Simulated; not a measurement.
C21H15N3

Input file:

```
crystal:
  periodic: [false, false, false]
  atoms:
    - {symbol: C, position_ang: [-2.058511, 5.202273, 0.110634]}
    - {symbol: C, position_ang: [-0.676795, 4.997394, 0.024562]}
    - {symbol: C, position_ang: [-0.161699, 3.701889, -0.003400]}
    - {symbol: C, position_ang: [-1.026995, 2.595255, 0.054974]}
    - {symbol: C, position_ang: [-0.482516, 1.219242, 0.025739]}
    - {symbol: N, position_ang: [0.846761, 1.071746, -0.060477]}
    - {symbol: C, position_ang: [1.294668, -0.191183, -0.084020]}
    - {symbol: C, position_ang: [2.755842, -0.407010, -0.179404]}
    - {symbol: C, position_ang: [3.632342, 0.690483, -0.242942]}
    - {symbol: C, position_ang: [5.008573, 0.484835, -0.333151]}
    - {symbol: C, position_ang: [5.524152, -0.815910, -0.360786]}
    - {symbol: C, position_ang: [4.656794, -1.912370, -0.297733]}
    - {symbol: C, position_ang: [3.279874, -1.711379, -0.207560]}
    - {symbol: N, position_ang: [0.502944, -1.271032, -0.026728]}
    - {symbol: C, position_ang: [-0.812294, -1.027963, 0.058289]}
    - {symbol: C, position_ang: [-1.728929, -2.188184, 0.124473]}
    - {symbol: C, position_ang: [-3.117995, -1.990558, 0.215177]}
    - {symbol: C, position_ang: [-3.979684, -3.085107, 0.277545]}
    - {symbol: C, position_ang: [-3.465527, -4.386420, 0.250148]}
    - {symbol: C, position_ang: [-2.083818, -4.589562, 0.159971]}
    - {symbol: C, position_ang: [-1.218447, -3.497941, 0.097378]}
    - {symbol: N, position_ang: [-1.349862, 0.199373, 0.087238]}
    - {symbol: C, position_ang: [-2.414163, 2.807548, 0.141420]}
    - {symbol: C, position_ang: [-2.924912, 4.104787, 0.168844]}
    - {symbol: H, position_ang: [-2.460993, 6.219463, 0.132354]}
    - {symbol: H, position_ang: [0.001745, 5.854151, -0.020987]}
    - {symbol: H, position_ang: [0.913267, 3.522204, -0.070410]}
    - {symbol: H, position_ang: [3.211508, 1.697812, -0.220173]}
    - {symbol: H, position_ang: [5.685187, 1.342913, -0.382344]}
    - {symbol: H, position_ang: [6.604271, -0.975470, -0.431647]}
    - {symbol: H, position_ang: [5.058213, -2.929684, -0.319209]}
    - {symbol: H, position_ang: [2.587588, -2.554324, -0.157508]}
    - {symbol: H, position_ang: [-3.500567, -0.968034, 0.235377]}
    - {symbol: H, position_ang: [-5.059408, -2.924623, 0.348023]}
    - {symbol: H, position_ang: [-4.143097, -5.244110, 0.299160]}
    - {symbol: H, position_ang: [-1.680337, -5.606059, 0.138441]}
    - {symbol: H, position_ang: [-0.137661, -3.636652, 0.026792]}
    - {symbol: H, position_ang: [-3.074395, 1.938969, 0.185936]}
    - {symbol: H, position_ang: [-4.005144, 4.263250, 0.236023]}
basis:
  gaussian: {orbitals: def2-TZVP, fitting: {mean_field: def2-universal-jkfit}, initial_orbitals: start.molden}
hamiltonian: {xc: pbe0, dispersion: d4}
scf: {omitted_lower_state_checks: [starts]}
output: {orbitals: {seedname: orbitals}}
```

Run with:

```sh
dft run in.yaml --threads 2 --pin off --events-out ev --progress --plain --max-ram 32768MiB --backend cuda --devices 0, --max-vram 18GiB
```

Geometry: r2SCAN-D4/def2-SVP.

All numbers below come from RKS PBE0-D4/def2-TZVP.

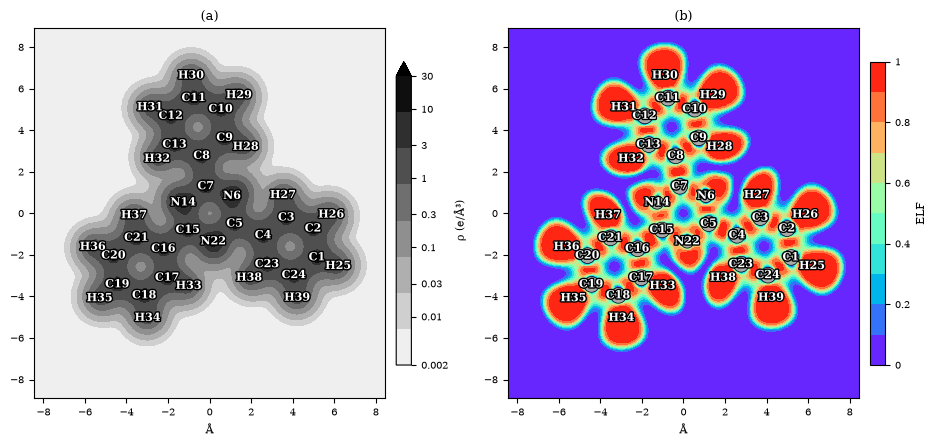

Figure 1. (a) electron density; (b) ELF on the molecular plane. Grey discs cover the atomic cores in the ELF map.

### Interpret the plot.

Atoms in the plane: C, N and H.
C–N (1.34 Å): ρ is about 2.5 e/Å³ halfway; the ELF peaks at about 0.90 between the atoms: localised, covalent bonding.
C–C (1.39 Å): the density is about 2.1 e/Å³ at the midpoint; the ELF peaks at about 0.95 between the atoms; localised, covalent bonding.
C–H (1.09 Å): ρ at the midpoint is about 2.1 e/Å³; the ELF climbs to about 1 towards the hydrogen, as it does in any bond to H: an ordinary covalent bond to hydrogen.
C–C (1.48 Å): ρ is about 1.9 e/Å³ halfway; the ELF peaks at about 0.95 between the atoms; a covalent bond.
The ELF also peaks beside N22, N14 and N6, away from the bonds: lone-pair regions.

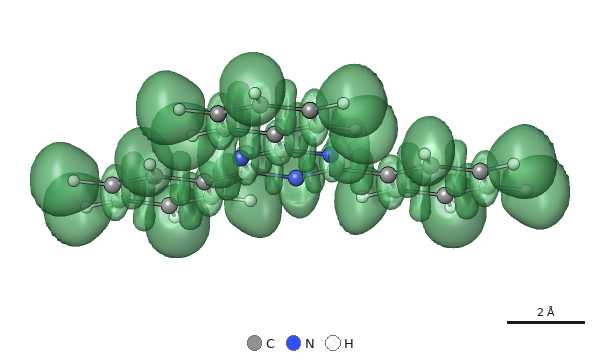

Figure 2. Isosurface of the ELF at 0.8 (green), seen from one side. Core shells and regions of very low density are left out.

### What do the ELF domains correspond to?

At this value the surface marks out 21 regions between bonded C–C atoms (shared pairs), six regions between bonded C–N atoms (shared pairs), 15 regions around hydrogen nuclei and three lobes on N, pointing away from the bonds (lone pairs).

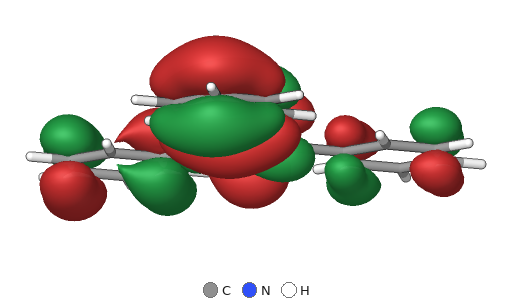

Figure 3. The HOMO at ±0.06 Å⁻³ᐟ² (green and red are the two phases), seen from one side.

### What is the character of this orbital?

No atom holds more than about 10 % of it (Hirshfeld); by element the shares are C 75 % and N 15 %; it changes sign across the molecular plane (π type). It is one of a degenerate set, so its orientation is arbitrary. Its energy is −7.17 eV.

Time and hardware: the PBE0-D4/def2-TZVP single point behind this (39 atoms in its input) took 10 s of wall time on one NVIDIA H100 GPU, with 2 threads of AMD EPYC 7R13. The host and GPU were shared, and the program was a development build.
